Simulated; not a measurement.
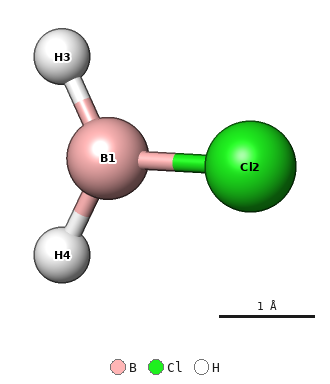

Figure 1. The input geometry (ball-and-stick view, seen at a tilt; atoms are numbered from 1 in the order of the input). Bond lengths as drawn: B–Cl 1.74 Å and B–H 1.19 Å.

Run report: BH2Cl (charge +1), geometry relaxation

The run: geometry relaxation of BH2Cl, charge +1, multiplicity 2. Method and program: r2SCAN/def2-TZVP, UKS.

The geometry was optimised with r2SCAN/def2-TZVP. Figures and captions count atoms from 1; the log counts them from 0 in places.

Input
```yaml
basis:
  gaussian:
    orbitals: def2-TZVP
crystal:
  periodic: [false, false, false]
  atoms:
    - {symbol: B, position_ang: [-0.118454, 0.022170, -0.076210]}
    - {symbol: Cl, position_ang: [1.367085, -0.395893, 0.722308]}
    - {symbol: H, position_ang: [-1.106389, -0.559479, 0.240336]}
    - {symbol: H, position_ang: [-0.086743, 0.872902, -0.906733]}
magnetization:
  spin_polarized: true
  initial_magnetization: 1
total_charge: 1
relax: {}
hamiltonian:
  xc: r2scan
```

Machine: 1 thread of Intel Xeon (Granite Rapids), 16 GiB of memory available, shared host.

Launch command:
```bash
dft run job.yaml --threads 1 --pin off --max-ram 3480MiB --events-out events.jsonl --progress --plain --runs-dir runs
```

What the program printed
```
The last accepted step is kept in runs//last_step.txt (removed where the run ends without a failure and the disk answers)
Functional definition: r2SCAN
  name "r2SCAN"
  parameter k0 = 0.174
  parameter k1 = 0.065
  parameter a1 = 4.9479
  exchange = r2scan_x(k0 = k0, k1 = k1, a1 = a1)
  correlation = r2scan_c
513 factors; their error is unknown
mean field evaluation 1: about -13217.8662 eV, gradient 1.9e1 eV
mean field evaluation 2: about -13215.7161 eV, gradient 2.5e1 eV
mean field evaluation 4: about -13219.9310 eV, gradient 1.5e0 eV
mean field evaluation 8: about -13219.9389 eV, gradient 3.7e-2 eV
mean field evaluation 16: about -13219.9390 eV, gradient 7.7e-5 eV
mean field -13219.93895611 eV, -485.8237958407 hartree, gradient 7.7e-5 eV, S^2 0.756581; 0 other end points of the search recorded, 0 dependent functions left out
the calculation of the forces begins
reference -13219.93896603 eV, -485.8237962052 hartree; 12, 11 occupied and 68, 69 virtual orbitals, 513 factors
relax step   1: F+E_penalty+E_count = -13219.93895611 eV  Δ(F+E_penalty+E_count) = +0.000e0 eV  max|allowed force component| = 2.017e0 eV/Å  Δτ_max = 0.0000 Å  (33 SCF iters, accepted)
these checks for a lower state are left out or cut short: starts, cluster_reference, orbital_swaps, neighbouring_geometries, increment
513 factors; their error is unknown
mean field -13220.00052266 eV, -485.8260583695 hartree, gradient 2.4e-5 eV, S^2 0.756919; 0 other end points of the search recorded, 0 dependent functions left out
the calculation of the forces begins
reference -13220.00053266 eV, -485.8260587371 hartree; 12, 11 occupied and 68, 69 virtual orbitals, 513 factors
relax step   2: F+E_penalty+E_count = -13220.00052266 eV  Δ(F+E_penalty+E_count) = -6.157e-2 eV  max|allowed force component| = 1.443e0 eV/Å  Δτ_max = 0.0221 Å  (36 SCF iters, accepted)
these checks for a lower state are left out or cut short: starts, cluster_reference, orbital_swaps, neighbouring_geometries, increment
513 factors; their error is unknown
mean field evaluation 32: about -13220.0595 eV, gradient 5.0e-5 eV
mean field -13220.05953374 eV, -485.8282269866 hartree, gradient 5.0e-5 eV, S^2 0.757850; 0 other end points of the search recorded, 0 dependent functions left out
the calculation of the forces begins
reference -13220.05954388 eV, -485.8282273594 hartree; 12, 11 occupied and 68, 69 virtual orbitals, 513 factors
relax step   3: F+E_penalty+E_count = -13220.05953374 eV  Δ(F+E_penalty+E_count) = -5.901e-2 eV  max|allowed force component| = 8.604e-1 eV/Å  Δτ_max = 0.0802 Å  (35 SCF iters, accepted)
these checks for a lower state are left out or cut short: starts, cluster_reference, orbital_swaps, neighbouring_geometries, increment
513 factors; their error is unknown
mean field -13220.08016286 eV, -485.8289850929 hartree, gradient 9.6e-6 eV, S^2 0.757620; 0 other end points of the search recorded, 0 dependent functions left out
the calculation of the forces begins
reference -13220.08017301 eV, -485.8289854659 hartree; 12, 11 occupied and 68, 69 virtual orbitals, 513 factors
relax step   4: F+E_penalty+E_count = -13220.08016286 eV  Δ(F+E_penalty+E_count) = -2.063e-2 eV  max|allowed force component| = 1.095e-1 eV/Å  Δτ_max = 0.0278 Å  (37 SCF iters, accepted)
these checks for a lower state are left out or cut short: starts, cluster_reference, orbital_swaps, neighbouring_geometries, increment
513 factors; their error is unknown
mean field -13220.08489530 eV, -485.8291590070 hartree, gradient 1.9e-5 eV, S^2 0.757544; 0 other end points of the search recorded, 0 dependent functions left out
the calculation of the forces begins
reference -13220.08490546 eV, -485.8291593804 hartree; 12, 11 occupied and 68, 69 virtual orbitals, 513 factors
relax step   5: F+E_penalty+E_count = -13220.08489530 eV  Δ(F+E_penalty+E_count) = -4.732e-3 eV  max|allowed force component| = 6.725e-2 eV/Å  Δτ_max = 0.0261 Å  (35 SCF iters, accepted)
these checks for a lower state are left out or cut short: starts, cluster_reference, orbital_swaps, neighbouring_geometries, increment
513 factors; their error is unknown
mean field -13220.08592028 eV, -485.8291966744 hartree, gradient 8.2e-6 eV, S^2 0.757421; 0 other end points of the search recorded, 0 dependent functions left out
the calculation of the forces begins
reference -13220.08593043 eV, -485.8291970474 hartree; 12, 11 occupied and 68, 69 virtual orbitals, 513 factors
relax step   6: F+E_penalty+E_count = -13220.08592028 eV  Δ(F+E_penalty+E_count) = -1.025e-3 eV  max|allowed force component| = 8.270e-3 eV/Å  Δτ_max = 0.0186 Å  (36 SCF iters, accepted)
513 factors; their error is unknown
mean field evaluation 64: about -13220.0934 eV, gradient 1.2e-1 eV
```

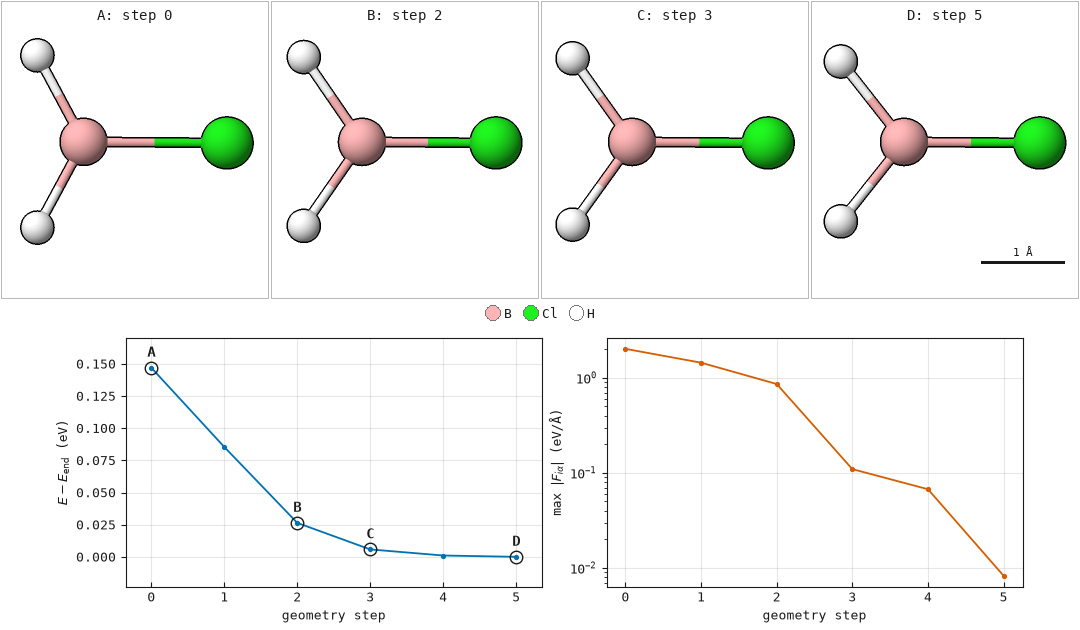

Figure 2. Frames of the relaxation (ball-and-stick view, seen on its broad side) above the curves, on which the letters mark them (the first geometry is step 0 here and step 1 in the log).

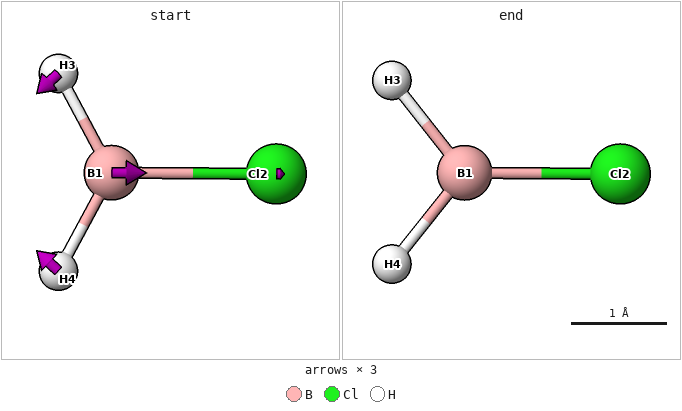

Figure 3. Before (left) and after (right) the relaxation, at one scale (ball-and-stick view, seen on its broad side). The pink arrows give the displacements, magnified 3 times. After 5 geometry steps the energy has fallen by 0.147 eV. Largest force component: 2 eV/Å at the start, 0.0083 eV/Å at the end. The largest move after the best rigid fit is that of B1, 0.13 Å. By element the largest moves are B 0.13 Å, H 0.11 Å, Cl 0.03 Å. Among the contacts that change: B1–Cl2 1.738 → 1.642 Å, B1–H3 1.189 → 1.240 Å. Among the angles that change: H3–B1–H4 123.9° → 103.7°, Cl2–B1–H3 118.0° → 128.2°. (Atoms are counted from 1 in the order of the input.)

```
mean field -13220.08592028 eV, -485.8291966744 hartree, gradient 1.0e-5 eV, S^2 0.757421; 1 other end points of the search recorded, 0 dependent functions left out
the calculation of the forces begins
reference -13220.08593043 eV, -485.8291970474 hartree; 12, 11 occupied and 68, 69 virtual orbitals, 513 factors
Total energy: -13220.08593043 eV, -485.8291970474 hartree
Atom 0 at    -0.009551    -0.008483    -0.017671 Å, force     0.005096    -0.001422     0.002762 eV/Å
Atom 1 at     1.394478    -0.403596     0.737028 Å, force     0.001086    -0.000308     0.000575 eV/Å
Atom 2 at    -1.138182    -0.489224     0.162802 Å, force    -0.008270    -0.006407     0.004154 eV/Å
Atom 3 at    -0.191245     0.841003    -0.902458 Å, force     0.002088     0.008137    -0.007491 eV/Å
Dipole moment:    -0.545003     0.153370    -0.292951 e Å
```

Trajectory as extended XYZ (Å, eV, eV/Å), 6 frames, from step=1 to step=6
```
4
Properties=species:S:1:pos:R:3:forces:R:3 step=1 energy=-13219.93896
B    -0.1185    0.0222   -0.0762    2.0174  -0.5678   1.0845
Cl    1.3671   -0.3959    0.7223   -1.1823   0.3327  -0.6355
H    -1.1064   -0.5595    0.2403   -0.6846  -0.2576   0.0760
H    -0.0867    0.8729   -0.9067   -0.1505   0.4927  -0.5249
4
Properties=species:S:1:pos:R:3:forces:R:3 step=2 energy=-13220.00052
B    -0.0996    0.0169   -0.0660    1.4430  -0.4061   0.7756
Cl    1.3642   -0.3951    0.7208   -0.9057   0.2549  -0.4868
H    -1.1178   -0.5620    0.2399   -0.3524  -0.0420  -0.0502
H    -0.0913    0.8800   -0.9149   -0.1849   0.1932  -0.2386
4
Properties=species:S:1:pos:R:3:forces:R:3 step=3 energy=-13220.05953
B    -0.0310   -0.0024   -0.0292   -0.7909   0.2226  -0.4251
Cl    1.3547   -0.3924    0.7157    0.8604  -0.2421   0.4625
H    -1.1340   -0.5350    0.2090    0.0912   0.1867  -0.1604
H    -0.1342    0.8696   -0.9158   -0.1607  -0.1672   0.1230
4
Properties=species:S:1:pos:R:3:forces:R:3 step=4 energy=-13220.08016
B    -0.0301   -0.0027   -0.0287   -0.0248   0.0070  -0.0133
Cl    1.3785   -0.3991    0.7284    0.0250  -0.0070   0.0134
H    -1.1389   -0.5211    0.1940    0.0778   0.1095  -0.0877
H    -0.1540    0.8625   -0.9140   -0.0780  -0.1094   0.0876
4
Properties=species:S:1:pos:R:3:forces:R:3 step=5 energy=-13220.08489
B    -0.0168   -0.0064   -0.0216   -0.0377   0.0106  -0.0203
Cl    1.3892   -0.4021    0.7342   -0.0034   0.0010  -0.0018
H    -1.1403   -0.5027    0.1755    0.0643   0.0557  -0.0382
H    -0.1767    0.8509   -0.9085   -0.0232  -0.0672   0.0603
4
Properties=species:S:1:pos:R:3:forces:R:3 step=6 energy=-13220.08592
B    -0.0096   -0.0085   -0.0177    0.0051  -0.0014   0.0028
Cl    1.3945   -0.4036    0.7370    0.0011  -0.0003   0.0006
H    -1.1382   -0.4892    0.1628   -0.0083  -0.0064   0.0042
H    -0.1912    0.8410   -0.9025    0.0021   0.0081  -0.0075
```

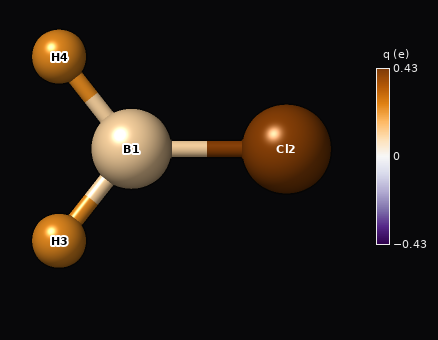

Figure 4. Mulliken charges, as the colour of each atom (ball-and-stick view, seen on its broad side; atoms are numbered from 1 in the order of the input; Mulliken charges depend strongly on the basis). By element: B +0.10, Cl +0.41 and H +0.24 e.

Results in brief

| quantity | value |
| --- | --- |
| outcome | converged |
| total energy | −485.829197 hartree |
| basis functions | 80 |
| largest force | 0.011 eV/Å |
| ⟨S²⟩ | 0.757 |
| SCF solution under orbital rotations | stable |
| wall time | 11 s |
| peak memory | 0.17 GiB |
